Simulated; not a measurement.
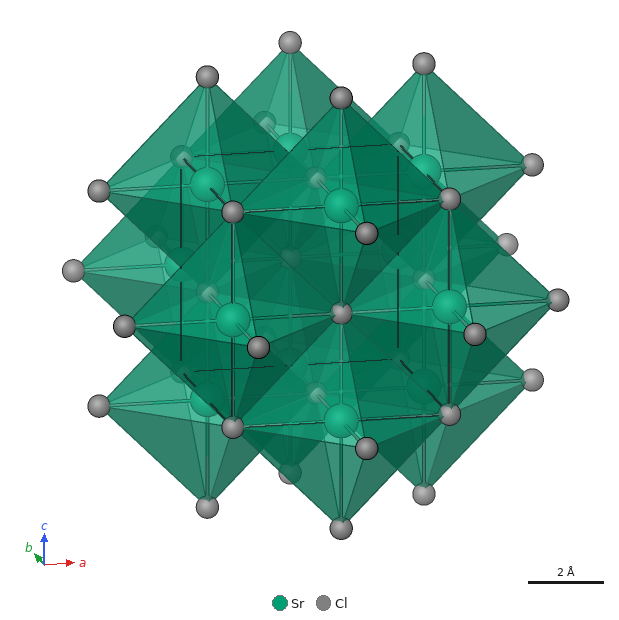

Figure: polyhedral view slightly off an axis. One conventional unit cell is framed, with atoms on its boundary repeated. Some atoms of the next cells are drawn as well.

Sr$_{3}$Cl$_{4}$, space group Pm-3m (No. 221), a = 5.972 Å, b = 5.972 Å, c = 5.972 Å, α = 90.00°, β = 90.00°, γ = 90.00°. Source of the structure: a random cell made by a generator, so it need not be a real form of the compound. Earlier steps of the study may have refined or changed the cell and positions. It was run through an electronic-structure code as a DFT input.

This one geometry was computed with an electronic-structure code (DFT, plane waves, PAW) at three levels of theory: PBE, PBEsol and r2SCAN.

> Which level gives the highest pressure at this volume, and what does that say about its equilibrium volume?

Highest: PBE (0.0 GPa), which points to the largest equilibrium volume. Lowest, with the smallest volume: PBEsol (-1.8 GPa). Levels within 0.5 GPa of each other can't be told apart.

> How does the band gap change with the level of theory?

All levels give a metal.

> Collect the results in a table.

| level | cutoff (eV) | k-mesh of the run's cell | gap (eV) | pressure (GPa) |
| --- | --- | --- | --- | --- |
| PBE | 420 | 6×6×6 | metal | 0.0 |
| PBEsol | 420 | 6×6×6 | metal | -1.8 |
| r2SCAN | 500 | 6×6×6 | metal | -1.0 |

Gaps are taken on the k-mesh, the band path or extra points of each run.

Wall-clock times with 7 atoms in the input: PBE single point, 70 s; PBEsol single point, 73 s; r2SCAN single point, 1.8 min. They ran on one thread of Arm Neoverse V2. Launch command: `dft run input.yaml --threads 1 --pin off --max-ram 2048MiB --backend cpu --events-out ev --progress --plain --runs-dir out`. Each time covers all that its run computed. The hosts were shared, and the program was a development build.
